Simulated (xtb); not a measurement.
# CH5AlF2Si (SMILES FC[SiH](F)[AlH2]): GFN2-xTB

Aim: the energy change on altering one bond length of CH5AlF2Si at GFN2-xTB, from 2 runs. 

The calculation is run with xtb 6.7.1.

18 further runs of the same task are left out: 1 that didn't finish, 17 set aside as unsound or not needed.

### Step 1. The molecule

The species is CH5AlF2Si (10 atoms), meant as a singlet with charge 0. As SMILES, `FC[SiH](F)[AlH2]`. The shape is that of a PBE0-D4/def2-TZVP optimisation. This is one conformer, not always the lowest.

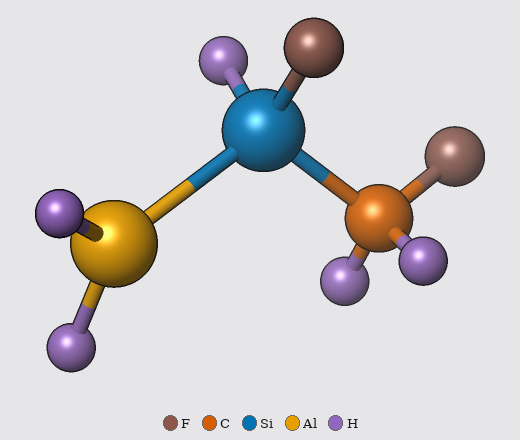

Viewed from a chosen angle; fluorine brown, carbon orange, silicon blue, aluminium amber, hydrogen purple.

### Step 2. Energy and gradient at GFN2-xTB

struc.xyz reads:

```xyz
10

F     -1.03210000    -2.51660000     0.43010000
C     -0.47840000    -1.29040000     0.77450000
Si     0.00890000    -0.28090000    -0.75000000
F      1.21300000    -1.04190000    -1.50330000
Al     0.66380000     2.03240000    -0.15030000
H      0.38460000    -1.47900000     1.42360000
H     -1.21800000    -0.73120000     1.36220000
H     -1.16180000    -0.30490000    -1.67470000
H      1.94920000     2.71700000    -0.77860000
H     -0.24640000     2.84420000     0.86930000
```

On the command line:

```console
$ xtb struc.xyz --chrg 0 --json --grad --gfn 2 > run.log
```

Output:

```text
* xtb version 6.7.1
[...]
          :  # basis functions                  37          :
[...]
          :  # electrons                        30          :
[...]
          :  Hamiltonian                  GFN2-xTB          :
[...]
          :  net charge                          0          :
          :  unpaired electrons                  0          :
[...]
   *** convergence criteria satisfied after 13 iterations ***
[...]
         ::                     SUMMARY                     ::
         :::::::::::::::::::::::::::::::::::::::::::::::::::::
         :: total energy             -16.977156087648 Eh    ::
         :: gradient norm              0.033239461534 Eh/a0 ::
         :: HOMO-LUMO gap              3.402179742451 eV    ::
         ::.................................................::
         :: SCC energy               -17.061554803768 Eh    ::
         :: -> isotropic ES            0.058194917722 Eh    ::
         :: -> anisotropic ES          0.003926323158 Eh    ::
         :: -> anisotropic XC         -0.012398693163 Eh    ::
         :: -> dispersion             -0.005354131420 Eh    ::
         :: repulsion energy           0.084398716120 Eh    ::
         :: add. restraining           0.000000000000 Eh    ::
         :: total charge               0.000000000000 e     ::
         :::::::::::::::::::::::::::::::::::::::::::::::::::::
[...]
        15        2.0000           -0.3827083             -10.4140 (HOMO)
        16                         -0.2576805              -7.0118 (LUMO)
[...]
     #   Z          covCN         q      C6AA      α(0)
     1   9 F        0.789    -0.263    11.909     4.076
     2   6 C        3.505     0.004    22.058     6.957
     3  14 Si       3.376     0.476   109.976    20.776
     4   9 F        0.705    -0.258    11.866     4.067
     5  13 Al       2.620     0.352    94.386    19.848
     6   1 H        0.924     0.032     2.560     2.502
     7   1 H        0.924     0.029     2.599     2.521
     8   1 H        0.909    -0.059     4.314     3.249
     9   1 H        0.871    -0.146     7.512     4.292
    10   1 H        0.870    -0.167     8.668     4.610
[...]
     #   Z sym  total        # sym  WBO       # sym  WBO       # sym  WBO
 ---------------------------------------------------------------------------
     1   9 F    0.997 --     2 C    0.946
     2   6 C    3.862 --     7 H    0.982     6 H    0.979     1 F    0.946
                             3 Si   0.808
     3  14 Si   3.725 --     4 F    1.113     5 Al   0.862     8 H    0.847
                             2 C    0.808
     4   9 F    1.221 --     3 Si   1.113
     5  13 Al   2.886 --     9 H    0.903    10 H    0.896     3 Si   0.862
     6   1 H    0.999 --     2 C    0.979
     7   1 H    0.999 --     2 C    0.982
     8   1 H    0.997 --     3 Si   0.847
     9   1 H    0.978 --     5 Al   0.903
    10   1 H    0.972 --     5 Al   0.896
 ---------------------------------------------------------------------------
[...]
molecular dipole:
                 x           y           z       tot (Debye)
 q only:       -0.006       1.110       0.037
   full:       -0.083       0.932       0.353       2.543
molecular quadrupole (traceless):
[...]
          | TOTAL ENERGY              -16.977156087648 Eh   |
          | GRADIENT NORM               0.033239461534 Eh/α |
          | HOMO-LUMO GAP               3.402179742451 eV   |
           -------------------------------------------------
[...]
```

Standard error:

```text
normal termination of xtb
```

Wall time 0.034 s (1 thread of Intel Xeon 6975P-C (Granite Rapids), shared host).

### Step 3. The distorted shape, same level

.CHRG reads:

```
0
```

.UHF reads:

```
0
```

mol.xyz reads:

```xyz
10
CH5AlF2Si
F     -1.19819500    -2.88442600     0.32678900
C     -0.47840000    -1.29040000     0.77450000
Si     0.00890000    -0.28090000    -0.75000000
F      1.21300000    -1.04190000    -1.50330000
Al     0.66380000     2.03240000    -0.15030000
H      0.38460000    -1.47900000     1.42360000
H     -1.21800000    -0.73120000     1.36220000
H     -1.16180000    -0.30490000    -1.67470000
H      1.94920000     2.71700000    -0.77860000
H     -0.24640000     2.84420000     0.86930000
```

On the command line:

```console
$ xtb --gfn2 --json --grad -- mol.xyz > xtb.out
```

Output:

```text
* xtb version 6.7.1
[...]
          :  # basis functions                  37          :
[...]
          :  # electrons                        30          :
[...]
          :  Hamiltonian                  GFN2-xTB          :
[...]
          :  net charge                          0          :
          :  unpaired electrons                  0          :
[...]
   *** convergence criteria satisfied after 14 iterations ***
[...]
         ::                     SUMMARY                     ::
         :::::::::::::::::::::::::::::::::::::::::::::::::::::
         :: total energy             -16.929244551433 Eh    ::
         :: gradient norm              0.090129415565 Eh/a0 ::
         :: HOMO-LUMO gap              2.700816853779 eV    ::
         ::.................................................::
         :: SCC energy               -17.006805719887 Eh    ::
         :: -> isotropic ES            0.070596756759 Eh    ::
         :: -> anisotropic ES          0.003746916044 Eh    ::
         :: -> anisotropic XC         -0.006341732778 Eh    ::
         :: -> dispersion             -0.005347436242 Eh    ::
         :: repulsion energy           0.077561168454 Eh    ::
         :: add. restraining           0.000000000000 Eh    ::
         :: total charge              -0.000000000000 e     ::
         :::::::::::::::::::::::::::::::::::::::::::::::::::::
[...]
        15        2.0000           -0.3944501             -10.7335 (HOMO)
        16                         -0.2951969              -8.0327 (LUMO)
[...]
     #   Z          covCN         q      C6AA      α(0)
     1   9 F        0.477    -0.333    12.842     4.214
     2   6 C        3.201    -0.042    28.468     8.694
     3  14 Si       3.369     0.483   110.540    20.869
     4   9 F        0.705    -0.254    11.817     4.059
     5  13 Al       2.620     0.368    94.048    19.813
     6   1 H        0.924     0.065     2.139     2.287
     7   1 H        0.924     0.062     2.174     2.306
     8   1 H        0.909    -0.047     4.035     3.142
     9   1 H        0.871    -0.138     7.135     4.183
    10   1 H        0.870    -0.164     8.485     4.561
[...]
     #   Z sym  total        # sym  WBO       # sym  WBO       # sym  WBO
 ---------------------------------------------------------------------------
     1   9 F    0.898 --     2 C    0.830
     2   6 C    3.824 --     7 H    0.986     6 H    0.983     3 Si   0.860
                             1 F    0.830
     3  14 Si   3.763 --     4 F    1.117     2 C    0.860     8 H    0.842
                             5 Al   0.830
     4   9 F    1.227 --     3 Si   1.117
     5  13 Al   2.881 --     9 H    0.902    10 H    0.894     3 Si   0.830
     6   1 H    0.996 --     2 C    0.983
     7   1 H    0.996 --     2 C    0.986
     8   1 H    0.998 --     3 Si   0.842
     9   1 H    0.979 --     5 Al   0.902
    10   1 H    0.970 --     5 Al   0.894
 ---------------------------------------------------------------------------
[...]
molecular dipole:
                 x           y           z       tot (Debye)
 q only:        0.256       1.741       0.083
   full:        0.202       1.655       0.375       4.343
molecular quadrupole (traceless):
[...]
          | TOTAL ENERGY              -16.929244551433 Eh   |
          | GRADIENT NORM               0.090129415565 Eh/α |
          | HOMO-LUMO GAP               2.700816853779 eV   |
           -------------------------------------------------
[...]
```

Standard error:

```text
normal termination of xtb
```

Run time: 0.034 s. Hardware: 1 thread of Intel Xeon 6975P-C (Granite Rapids), shared host.

### Step 4. What came out

At GFN2-xTB:

| quantity | value |
| --- | --- |
| first shape: total energy | -16.97716 Eh |
| first shape: dipole moment | 2.54 D |
| first shape: HOMO energy | -10.41 eV |
| first shape: LUMO energy | -7.01 eV |
| first shape: HOMO–LUMO gap | 3.40 eV |
| first shape: dispersion energy | -14.06 kJ/mol |
| first shape: largest force on an atom | 1.363 eV/Å |
| first shape: mean polarisability (D4 model) | 72.9 bohr³ |
| distorted shape: total energy | -16.92924 Eh |
| distorted shape: dipole moment | 4.34 D |
| distorted shape: HOMO energy | -10.73 eV |
| distorted shape: LUMO energy | -8.03 eV |
| distorted shape: HOMO–LUMO gap | 2.70 eV |
| distorted shape: dispersion energy | -14.04 kJ/mol |
| distorted shape: largest force on an atom | 3.889 eV/Å |
| distorted shape: mean polarisability (D4 model) | 74.1 bohr³ |
| energy change with the F1–C2 bond stretched from 1.389 to 1.805 Å | 1.304 eV |

With the F1–C2 bond stretched from 1.389 to 1.805 Å the energy rises by 1.30 eV (126 kJ/mol). The first shape isn't relaxed at this level, so the change isn't measured from a minimum. The largest force (first shape) is 1.36 eV/Å: the shape isn't a stationary point for this species at this level. Mulliken charges (distorted shape) run from -0.33 on F1 to +0.48 on Si3.
